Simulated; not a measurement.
The calculation's input:

```
crystal:
  periodic: [false, false, false]
  atoms:
    - {symbol: "N", position_ang: [-0.886037, 0.528486, -2.048995]}
    - {symbol: N, position_ang: [-1.132798, -0.791207, -1.736170]}
    - {symbol: O, position_ang: [-1.227214, -1.597619, -2.907069]}
    - {symbol: H, position_ang: [-0.236159, 0.616430, -2.836406]}
    - {symbol: H, position_ang: [-1.759526, 0.976739, -2.317458]}
    - {symbol: H, position_ang: [-0.292747, -1.148415, -1.283936]}
    - {symbol: H, position_ang: [-2.146017, -1.888998, -2.905093]}
basis:
  gaussian: {orbitals: def2-TZVPD}
hamiltonian: {xc: pbe0}
output: {forces: true, orbitals: {seedname: orbitals}}
```

Launched as:

```sh
dft run input.yaml --threads 1 --pin off --max-ram 2610MiB --events-out events.jsonl --progress --plain --runs-dir runs
```

Geometry: PBE0-D3(BJ)/def2-SVP.

The calculation used isolated molecule in a Gaussian basis; Kohn-Sham density functional theory, functional PBE0.

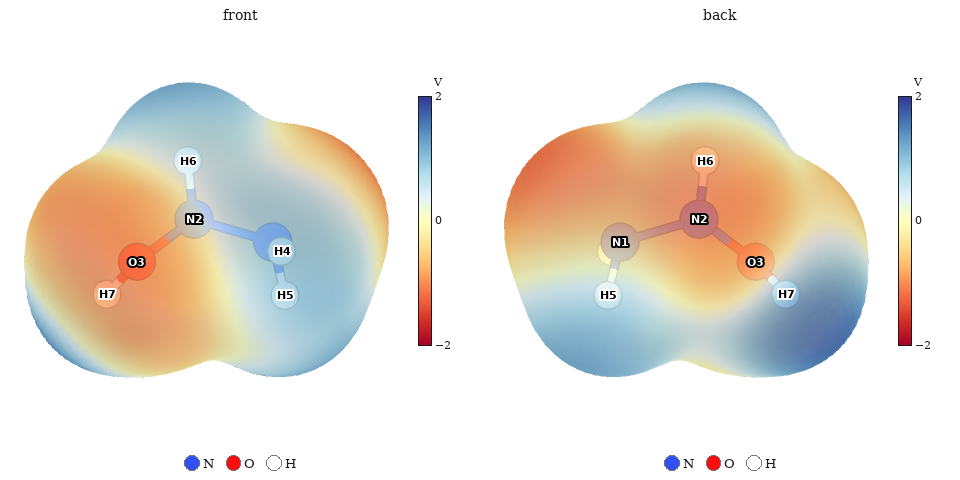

H4N2O (SMILES NNO). The molecular electrostatic potential painted on the density surface at 0.001 e/bohr³, seen from the front and from behind; red is negative and blue positive.

Where is the surface potential most negative and most positive?

The most negative region (about −1.2 V) lies over N1, the most positive (about +1.7 V) over H7. N1 is a likely acceptor of a hydrogen bond.

How polar is the molecule by this calculation?

Its dipole moment is 0.88 D.

Run time: the run behind this (7 atoms in its input) took 3.3 s (wall time) on one thread of Arm Neoverse V2. The host was shared, so the time is rough. The program was a development build.
